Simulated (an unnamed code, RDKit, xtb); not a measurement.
**CH10O3Si3: which of the isomers drawn lies lowest?**

Which of a sample of isomers of CH10O3Si3 is the most stable in the gas at 298.15 K, and what are its properties? The sample is small against all isomers, and the most stable one of this formula need not be in it.

The funnel: GFN2-xTB relaxations, single points with a density functional, relaxations at PBE-D3(BJ)/def2-SVP, harmonic vibrations (at GFN2-xTB), and a last energy at a higher level. All values are calculated.

## 1. Drawing up candidates

Isomers were taken from a list of plausible structures; this is a sample, not all of them. That gives 13 candidates.

| label | SMILES | spin |
| --- | --- | --- |
| c155 | CO[SiH2]O[SiH2]O[SiH3] | singlet |
| c173 | CO[SiH](O[SiH3])O[SiH3] | singlet |
| c259 | CO[SiH2]O[Si@H](O)[SiH3] | singlet |
| c325 | O[Si@@H](CO[SiH3])O[SiH3] | singlet |
| c485 | O[SiH2]CO[SiH2]O[SiH3] | singlet |
| c580 | [SiH3]OCO[SiH2]O[SiH3] | singlet |
| c676 | C[Si](O)(O[SiH3])O[SiH3] | singlet |
| c701 | O[SiH2]OCO[SiH2][SiH3] | singlet |
| c864 | O[SiH2]O[Si@H](O)C[SiH3] | singlet |
| c874 | CO[SiH2][SiH2]O[SiH2]O | singlet |
| c889 | O[SiH2]O[SiH2]CO[SiH3] | singlet |
| c895 | O[Si](O)(C[SiH3])O[SiH3] | singlet |
| c899 | C[Si@@H](O[SiH3])O[SiH2]O | singlet |

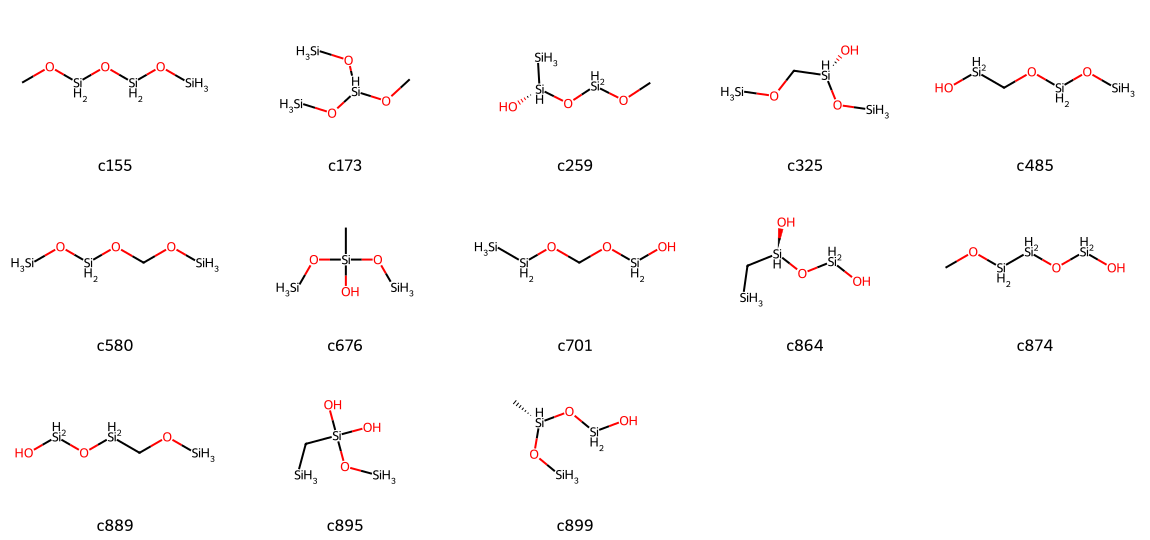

Structural formulas of the candidates.

Candidates are built by distance geometry, with a force field where one applies, in up to four conformers (letters a to d).

## 2. Search with GFN2-xTB

All 52 starts are relaxed the same way. One of them, c580b (taken from a list of plausible isomers, embedded by distance geometry and MMFF94), in full:

start.xyz

```xyz
17
c580b
C     -1.369967    -1.091470     0.909635
O     -1.870591    -2.158704     0.170184
O     -0.211076    -0.503553     0.343492
O      0.978561     0.310843     2.651241
Si    -2.841389    -1.769461    -1.168300
Si     0.463553     0.787874     1.200081
Si     1.839311     0.913499     3.891793
H     -1.990938    -1.062913    -2.169925
H     -3.890487    -0.833439    -0.708302
H     -3.392605    -2.987705    -1.776279
H     -1.070494    -1.591125     1.907760
H     -2.153776    -0.405455     1.241527
H      1.639122     1.280042     0.364644
H     -0.487063     1.850535     1.347098
H      1.845346    -0.031129     5.021437
H      3.215653     1.115139     3.434191
H      1.280411     2.184113     4.380818
```

Launch:

```sh
$ xtb start.xyz --gfn 2 --opt
```

What it wrote (excerpt; [...] marks lines left out):

```text
* xtb version 6.7.1
[...]
          :  # basis functions                  56          :
[...]
          :  # electrons                        44          :
[...]
          :  Hamiltonian                  GFN2-xTB          :
[...]
          :  net charge                          0          :
          :  unpaired electrons                  0          :
[...]
   *** convergence criteria satisfied after 13 iterations ***
[...]
   *** GEOMETRY OPTIMIZATION CONVERGED AFTER 153 ITERATIONS ***
[...]
   *** convergence criteria satisfied after 3 iterations ***
[...]
         ::                     SUMMARY                     ::
         :::::::::::::::::::::::::::::::::::::::::::::::::::::
         :: total energy             -24.860025882962 Eh    ::
         :: gradient norm              0.000395096096 Eh/a0 ::
         :: HOMO-LUMO gap              5.927200552133 eV    ::
         ::.................................................::
         :: SCC energy               -25.040863188370 Eh    ::
         :: -> isotropic ES            0.105457646882 Eh    ::
         :: -> anisotropic ES         -0.004935706101 Eh    ::
         :: -> anisotropic XC         -0.005310297422 Eh    ::
         :: -> dispersion             -0.014699775788 Eh    ::
         :: repulsion energy           0.180837305408 Eh    ::
         :: add. restraining           0.000000000000 Eh    ::
         :: total charge              -0.000000000000 e     ::
         :::::::::::::::::::::::::::::::::::::::::::::::::::::
[...]
        22        2.0000           -0.4111521             -11.1880 (HOMO)
        23                         -0.1933315              -5.2608 (LUMO)
[...]
     #   Z          covCN         q      C6AA      α(0)
     1   6          3.713     0.251    16.854     5.866
     2   8          1.622    -0.402    20.909     6.172
     3   8          1.622    -0.406    20.992     6.184
     4   8          1.540    -0.441    21.747     6.291
     5  14          3.614     0.523    97.341    18.939
     6  14          3.504     0.591    98.140    19.160
     7  14          3.576     0.524    97.904    19.028
     8   1          0.919    -0.082     4.980     3.490
     9   1          0.917    -0.087     5.135     3.544
    10   1          0.920    -0.083     4.992     3.494
    11   1          0.923     0.009     2.904     2.665
    12   1          0.923     0.012     2.852     2.641
    13   1          0.922    -0.069     4.602     3.355
    14   1          0.919    -0.077     4.816     3.432
[...]
     #   Z sym  total        # sym  WBO       # sym  WBO       # sym  WBO
 ---------------------------------------------------------------------------
     1   6      3.935 --     2      1.013     3      1.004    11      0.967
                            12      0.964
     2   8      2.228 --     5      1.069     1      1.013
     3   8      2.222 --     6      1.052     1      1.004
     4   8      2.359 --     6      1.138     7      1.051
     5  14      3.772 --     2      1.069     8      0.897     9      0.895
                            10      0.893
     6  14      4.004 --     4      1.138     3      1.052    14      0.879
                            13      0.878
     7  14      3.792 --     4      1.051    15      0.894    17      0.893
                            16      0.891
     8   1      0.993 --     5      0.897
     9   1      0.992 --     5      0.895
[...]
molecular dipole:
                 x           y           z       tot (Debye)
 q only:        0.430      -0.138      -0.044
   full:       -0.155      -0.010       0.163       0.572
molecular quadrupole (traceless):
[...]
          | TOTAL ENERGY              -24.860025882962 Eh   |
          | GRADIENT NORM               0.000395096096 Eh/α |
          | HOMO-LUMO GAP               5.927200552133 eV   |
           -------------------------------------------------
[...]
```

## 3. The minima found

52 of the 52 relaxations converged; 1 ended on a minimum already found. 51 distinct structures remain, the lowest 22 here:

| label | start | SMILES after | spin | energy (kcal/mol) |
| --- | --- | --- | --- | --- |
| c155a | drawn | CO[SiH2]O[SiH2]O[SiH3] | singlet | 0.0 |
| c155d | drawn | CO[SiH2]O[SiH2]O[SiH3] | singlet | 0.4 |
| c155c | drawn | CO[SiH2]O[SiH2]O[SiH3] | singlet | 1.5 |
| c155b | drawn | CO[SiH2]O[SiH2]O[SiH3] | singlet | 1.6 |
| c899a | drawn | C[Si@@H](O[SiH3])O[SiH2]O | singlet | 2.5 |
| c899c | drawn | C[Si@@H](O[SiH3])O[SiH2]O | singlet | 2.6 |
| c899b | drawn | C[Si@@H](O[SiH3])O[SiH2]O | singlet | 2.6 |
| c173d | drawn | CO[SiH](O[SiH3])O[SiH3] | singlet | 2.9 |
| c899d | drawn | C[Si@@H](O[SiH3])O[SiH2]O | singlet | 3.1 |
| c173c | drawn | CO[SiH](O[SiH3])O[SiH3] | singlet | 3.4 |
| c173a | drawn | CO[SiH](O[SiH3])O[SiH3] | singlet | 4.4 |
| c173b | drawn | CO[SiH](O[SiH3])O[SiH3] | singlet | 4.6 |
| c676b | drawn | C[Si](O)(O[SiH3])O[SiH3] | singlet | 7.1 |
| c676a | drawn | C[Si](O)(O[SiH3])O[SiH3] | singlet | 7.1 |
| c676c | drawn | C[Si](O)(O[SiH3])O[SiH3] | singlet | 7.5 |
| c676d | drawn | C[Si](O)(O[SiH3])O[SiH3] | singlet | 7.7 |
| c580b | drawn | [SiH3]OCO[SiH2]O[SiH3] | singlet | 30.6 |
| c580d | drawn | [SiH3]OCO[SiH2]O[SiH3] | singlet | 32.0 |
| c580c | drawn | [SiH3]OCO[SiH2]O[SiH3] | singlet | 32.4 |
| c580a | drawn | [SiH3]OCO[SiH2]O[SiH3] | singlet | 36.3 |
| c889c | drawn | O[SiH2]O[SiH2]CO[SiH3] | singlet | 38.9 |
| c485a | drawn | O[SiH2]CO[SiH2]O[SiH3] | singlet | 39.0 |

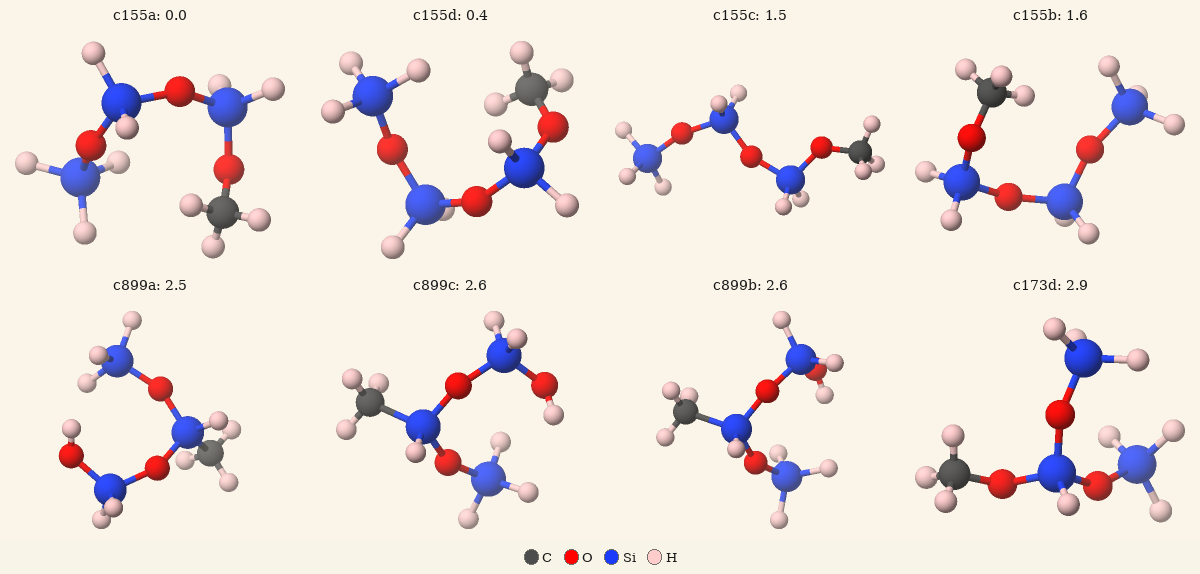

The 8 lowest minima that did not fall apart, with their GFN2-xTB energies in kcal/mol.

## 4. Single points on the low minima

A choice of the minima (the low ones first, few conformers of a pattern, up to a cap) and the lowest that fell apart get a single point at r2SCAN-D4/def2-SVP on the tight-binding geometry, and one at HF/STO-3G for comparison. The lowest singlets are also tried as triplets at the same geometry (label ending in t). Within 30 kcal/mol but not screened, among others: c155c, c155b, c899b, c899d, c173a, c173b, c676c, c676d. The first, c155a:

input.yaml

```yaml
crystal:
  periodic: [false, false, false]
  atoms:
    - {symbol: C, position_ang: [-1.618740, 1.828404, -0.112202]}
    - {symbol: O, position_ang: [-2.244844, 0.637540, -0.489113]}
    - {symbol: O, position_ang: [-1.369128, -1.108094, 1.372099]}
    - {symbol: O, position_ang: [1.073609, -0.764032, 0.352655]}
    - {symbol: Si, position_ang: [-2.594840, -0.664088, 0.404724]}
    - {symbol: Si, position_ang: [0.218653, -1.165789, 1.662800]}
    - {symbol: Si, position_ang: [1.286297, -0.578157, -1.243541]}
    - {symbol: H, position_ang: [-1.260148, 2.321710, -1.017105]}
    - {symbol: H, position_ang: [-0.771881, 1.630468, 0.550491]}
    - {symbol: H, position_ang: [-2.325322, 2.485676, 0.401653]}
    - {symbol: H, position_ang: [-2.819622, -1.645479, -0.640242]}
    - {symbol: H, position_ang: [-3.666413, -0.443040, 1.371239]}
    - {symbol: H, position_ang: [0.514789, -2.548633, 2.003303]}
    - {symbol: H, position_ang: [0.522072, -0.137598, 2.650515]}
    - {symbol: H, position_ang: [1.649926, 0.830115, -1.413046]}
    - {symbol: H, position_ang: [0.064444, -0.921883, -1.966537]}
    - {symbol: H, position_ang: [2.386707, -1.479245, -1.584590]}
basis:
  gaussian: {orbitals: def2-SVP}
hamiltonian: {xc: r2scan, dispersion: d4}
scf: {lower_state_search: "off"}
```

Launch:

```sh
$ dft run input.yaml --threads 4 --pin off --max-ram 7830MiB --events-out events.jsonl --progress --plain --runs-dir runs
```

What it wrote (excerpt; [...] marks lines left out):

```text
Warning: RAYON_NUM_THREADS=4 ignored (pool sized by the plan → 4); use --threads N
Functional definition: r2SCAN
  name "r2SCAN"
[...]
1755 factors; their error is unknown
[...]
mean field -30959.71326323 eV, -1137.7484771763 hartree, gradient 8.8e-6 eV, S^2 0.000000; 0 other end points of the search recorded, 0 dependent functions left out
reference -30959.71327700 eV, -1137.7484776822 hartree; 41, 41 occupied and 119, 119 virtual orbitals, 1755 factors
Total energy: -30959.84384631 eV, -1137.7532760161 hartree
Checks for a lower state left out: stability, starts, cluster_reference, orbital_swaps, neighbouring_geometries, increment
```

Run time: 2.2 s. Hardware: 4 threads of Arm Neoverse V1, shared host; peak memory 0.23 GiB.

Relative energies in kcal/mol, each column from its lowest structure that stays in one piece:

| label | SMILES | spin | GFN2-xTB | HF/STO-3G | r2SCAN-D4/def2-SVP |
| --- | --- | --- | --- | --- | --- |
| c676a | C[Si](O)(O[SiH3])O[SiH3] | singlet | 7.1 | 0.0 | 0.0 |
| c676b | C[Si](O)(O[SiH3])O[SiH3] | singlet | 7.1 | 0.6 | 0.1 |
| c899c | C[Si@@H](O[SiH3])O[SiH2]O | singlet | 2.6 | 8.2 | 2.5 |
| c899a | C[Si@@H](O[SiH3])O[SiH2]O | singlet | 2.5 | 8.4 | 2.7 |
| c173c | CO[SiH](O[SiH3])O[SiH3] | singlet | 3.4 | 13.4 | 23.7 |
| c173d | CO[SiH](O[SiH3])O[SiH3] | singlet | 2.9 | 13.5 | 24.7 |
| c155a | CO[SiH2]O[SiH2]O[SiH3] | singlet | 0.0 | 20.9 | 26.7 |
| c155d | CO[SiH2]O[SiH2]O[SiH3] | singlet | 0.4 | 20.8 | 27.0 |
| c676at | C[Si](O)(O[SiH3])O[SiH3] | triplet | – | – | 156.5 |
| c899ct | C[Si@@H](O[SiH3])O[SiH2]O | triplet | – | – | 162.1 |

Measured from c676a, GFN2-xTB misplaces c155a by 34 kcal/mol against r2SCAN-D4/def2-SVP, so minima dropped on its energies alone could hide the lowest isomer.

## 5. Third filter: density-functional geometries

3 candidates are relaxed at PBE-D3(BJ)/def2-SVP (chosen among the lowest in one piece, one conformer a pattern). The first, c676a:

input.yaml

```yaml
crystal:
  periodic: [false, false, false]
  atoms:
    - {symbol: C, position_ang: [1.605813, -1.743597, -0.844412]}
    - {symbol: O, position_ang: [2.377988, 0.784128, 0.181665]}
    - {symbol: O, position_ang: [0.138237, 0.750628, -1.206636]}
    - {symbol: O, position_ang: [0.180959, -0.277048, 1.206035]}
    - {symbol: Si, position_ang: [1.052935, -0.082635, -0.150872]}
    - {symbol: Si, position_ang: [-1.287710, 0.913382, -1.954667]}
    - {symbol: Si, position_ang: [-1.239723, -0.370718, 1.971570]}
    - {symbol: H, position_ang: [2.181229, -1.607927, -1.753533]}
    - {symbol: H, position_ang: [0.754959, -2.376047, -1.077520]}
    - {symbol: H, position_ang: [2.230212, -2.271798, -0.132500]}
    - {symbol: H, position_ang: [2.299967, 1.670294, 0.527172]}
    - {symbol: H, position_ang: [-1.169779, 2.223490, -2.590624]}
    - {symbol: H, position_ang: [-1.423009, -0.175756, -2.923882]}
    - {symbol: H, position_ang: [-2.370209, 0.862960, -0.969668]}
    - {symbol: H, position_ang: [-0.864155, -0.838396, 3.303526]}
    - {symbol: H, position_ang: [-1.842535, 0.963281, 2.001677]}
    - {symbol: H, position_ang: [-2.108027, -1.317347, 1.269556]}
basis:
  gaussian:
    orbitals: def2-SVP
total_charge: 0
relax:
  f_tol: 0.006
scf:
  lower_state_search: "off"
hamiltonian:
  xc: {name: PBE}
  dispersion: d3bj
```

Launch:

```sh
$ dft run input.yaml --threads 4 --pin off --max-ram 7830MiB --events-out events.jsonl --progress --plain --runs-dir runs
```

What it wrote (excerpt; [...] marks lines left out):

```text
Warning: RAYON_NUM_THREADS=4 ignored (pool sized by the plan → 4); use --threads N
[...]
Functional definition: PBE
  name "PBE"
[...]
1755 factors; their error is unknown
[...]
mean field -30945.58622180 eV, -1137.2293179795 hartree, gradient 4.7e-6 eV, S^2 0.000000; 0 other end points of the search recorded, 0 dependent functions left out
[...]
reference -30945.58627022 eV, -1137.2293197587 hartree; 41, 41 occupied and 119, 119 virtual orbitals, 1755 factors
relax step   1: F+E_penalty+E_count = -30946.02174879 eV  Δ(F+E_penalty+E_count) = +0.000e0 eV  max|allowed force component| = 1.488e0 eV/Å  Δτ_max = 0.0000 Å  (18 SCF iters, accepted)
[...]
relax step  22: F+E_penalty+E_count = -30946.46485290 eV  Δ(F+E_penalty+E_count) = -7.525e-4 eV  max|allowed force component| = 9.159e-2 eV/Å  Δτ_max = 0.0283 Å  (20 SCF iters, accepted)
[...]
Atom 8 at     0.757436    -2.798228    -0.699195 Å, force    -0.000434     0.000176    -0.000450 eV/Å
Atom 9 at     2.388677    -2.281275    -0.145043 Å, force    -0.000351    -0.000644    -0.000268 eV/Å
Atom 10 at     1.795206     1.649609    -0.025964 Å, force    -0.001592     0.000398     0.000092 eV/Å
Atom 11 at    -0.948792     2.493056    -1.531624 Å, force     0.000797     0.000229    -0.000768 eV/Å
Atom 12 at    -0.388933     0.994871    -3.385316 Å, force     0.000527     0.000945     0.000620 eV/Å
Atom 13 at    -2.606665     0.882628    -2.344043 Å, force     0.000521     0.000602     0.000613 eV/Å
Atom 14 at    -0.654084    -0.400549     3.741558 Å, force    -0.000316    -0.002077    -0.000597 eV/Å
Atom 15 at    -1.659546     1.049177     2.044639 Å, force    -0.000421    -0.000541    -0.000897 eV/Å
Atom 16 at    -1.943192    -1.381492     1.899394 Å, force     0.000896     0.000141     0.001075 eV/Å
Dipole moment:    -0.011121     0.074313     0.007437 e Å
Checks for a lower state left out: stability, starts, cluster_reference, orbital_swaps, neighbouring_geometries, increment
```

Run time: 2.4 min. Hardware: 4 threads of Arm Neoverse V1, shared host; peak memory 0.23 GiB.

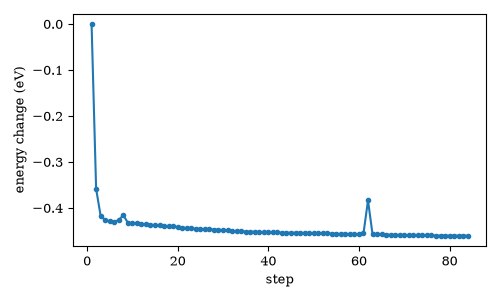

Energy along the run, all evaluated steps.

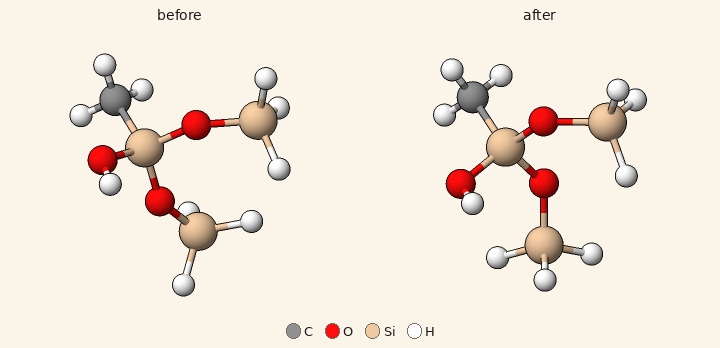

Before and after, at one scale.

After the run. Bond lengths: C1–Si5 1.854 Å, O2–Si5 1.672 Å, O3–Si5 1.680 Å, O4–Si5 1.672 Å, O3–Si6 1.679 Å, O4–Si7 1.681 Å, C1–H8 1.108 Å, C1–H9 1.108 Å, C1–H10 1.108 Å, O2–H11 0.973 Å, Si6–H12 1.507 Å, Si6–H13 1.505 Å, Si6–H14 1.500 Å, Si7–H15 1.501 Å, Si7–H16 1.506 Å, Si7–H17 1.504 Å. Some angles: C1–Si5–O2 108.4°, C1–Si5–O3 110.7°, C1–Si5–O4 111.9°, O2–Si5–O3 110.1°, O2–Si5–O4 109.9°, O3–Si5–O4 105.8°, Si5–O3–Si6 134.5°, Si5–O4–Si7 133.2°, Si5–C1–H8 110.5°, Si5–C1–H9 110.4°.

## 6. Ranking at PBE-D3(BJ)/def2-SVP

| label | spin | r2SCAN-D4/def2-SVP (kcal/mol) | PBE-D3(BJ)/def2-SVP, relaxed (kcal/mol) | time |
| --- | --- | --- | --- | --- |
| c676a | singlet | 0.0 | 0.0 | 2.4 min |
| c899c | singlet | 2.5 | 1.0 | 74 s |
| c173c | singlet | 23.7 | 22.5 | 48 s |

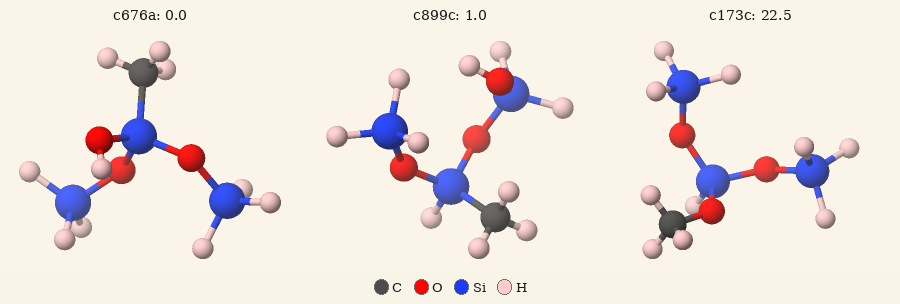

The relaxed structures, with energies at PBE-D3(BJ)/def2-SVP in kcal/mol.

## 7. Are they minima? Harmonic frequencies

The lowest few in one piece go on as finalists. In this search the thermal terms come from GFN2-xTB at its own nearest minimum. The first, c676a:

start.xyz

```xyz
17
c676a
C      1.519324    -1.997241    -0.770001
O      1.921745     0.826333    -0.528828
O     -0.637470    -0.057271    -0.992722
O      0.447161    -0.393637     1.426905
Si     0.810677    -0.379901    -0.204722
Si    -1.145354     1.107339    -2.089584
Si    -0.994276    -0.279923     2.284965
H      1.855237    -1.926602    -1.823533
H      0.757436    -2.798228    -0.699195
H      2.388677    -2.281275    -0.145043
H      1.795206     1.649609    -0.025964
H     -0.948792     2.493056    -1.531624
H     -0.388933     0.994871    -3.385316
H     -2.606665     0.882628    -2.344043
H     -0.654084    -0.400549     3.741558
H     -1.659546     1.049177     2.044639
H     -1.943192    -1.381492     1.899394
```

Launch:

```sh
$ xtb start.xyz --gfn 2 --ohess tight
```

What it wrote (excerpt; [...] marks lines left out):

```text
* xtb version 6.7.1
[...]
          :  # basis functions                  56          :
[...]
          :  # electrons                        44          :
[...]
          :  Hamiltonian                  GFN2-xTB          :
[...]
          :  net charge                          0          :
          :  unpaired electrons                  0          :
[...]
   *** convergence criteria satisfied after 14 iterations ***
[...]
   *** GEOMETRY OPTIMIZATION CONVERGED AFTER 42 ITERATIONS ***
[...]
   *** convergence criteria satisfied after 3 iterations ***
[...]
         ::                     SUMMARY                     ::
         :::::::::::::::::::::::::::::::::::::::::::::::::::::
         :: total energy             -24.897635784411 Eh    ::
         :: gradient norm              0.000283495420 Eh/a0 ::
         :: HOMO-LUMO gap              6.138450840419 eV    ::
         ::.................................................::
         :: SCC energy               -25.107240348950 Eh    ::
         :: -> isotropic ES            0.113190960060 Eh    ::
         :: -> anisotropic ES         -0.001641558342 Eh    ::
         :: -> anisotropic XC          0.001550588139 Eh    ::
         :: -> dispersion             -0.013811777254 Eh    ::
         :: repulsion energy           0.209604564539 Eh    ::
         :: add. restraining           0.000000000000 Eh    ::
         :: total charge               0.000000000000 e     ::
         :::::::::::::::::::::::::::::::::::::::::::::::::::::
[...]
        22        2.0000           -0.4080304             -11.1031 (HOMO)
        23                         -0.1824465              -4.9646 (LUMO)
[...]
molecular dipole:
                 x           y           z       tot (Debye)
 q only:       -0.583       0.364       0.137
   full:       -0.318       0.237       0.089       1.032
molecular quadrupole (traceless):
[...]
          | TOTAL ENERGY              -24.897635784417 Eh   |
          | TOTAL ENTHALPY            -24.775766054652 Eh   |
          | TOTAL FREE ENERGY         -24.830484704283 Eh   |
          | GRADIENT NORM               0.000283275485 Eh/α |
[...]
```

Hardware: 4 threads of Arm Neoverse V1, shared host.

## 8. Zero-point energy and free-energy terms

As xtb prints them, at 298.15 K, with its own treatment of low modes:

| label | SMILES | spin | lowest mode (cm⁻¹) | zero-point (kcal/mol) | G − E (kcal/mol) |
| --- | --- | --- | --- | --- | --- |
| c676a | C[Si](O)(O[SiH3])O[SiH3] | singlet | 38 | 67.4 | 42.1 |
| c899c | C[Si@@H](O[SiH3])O[SiH2]O | singlet | 7i | 68.0 | 42.8 |
| c173c | CO[SiH](O[SiH3])O[SiH3] | singlet | 19 | 67.3 | 42.1 |

c899c keeps an imaginary mode, a small one that points to a nearly free motion; the harmonic terms are rough for it.

(Continued in part 2 of 2.)
